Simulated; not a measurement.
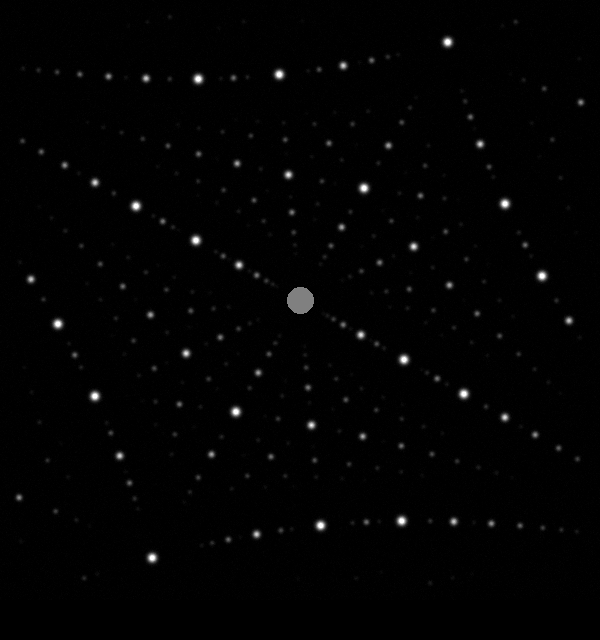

Simulated back-reflection Laue pattern (white X-rays, 0.45 to 2.2 Å, flat plate covering ±45° about the beam, kinematic intensities, seen from the source).

Which symmetry elements lie along the beam?

2mm: a twofold axis with two mirror lines.

The crystal is CmB2, space group P6/mmm (No. 191), a = 3.328 Å, c = 4.044 Å (hexagonal axes). Structure: the geometry relaxed at fixed volume with DFT PBE+U, scalar-relativistic, plane waves, PAW; the starting structure was generated, so it need not be a known form of this composition.

The direction [100] points towards the source.

The PBE+U fixed-volume relaxation behind this (3 atoms in its input) needed 20 s on 2 threads (processor not recorded). The program was a development build.
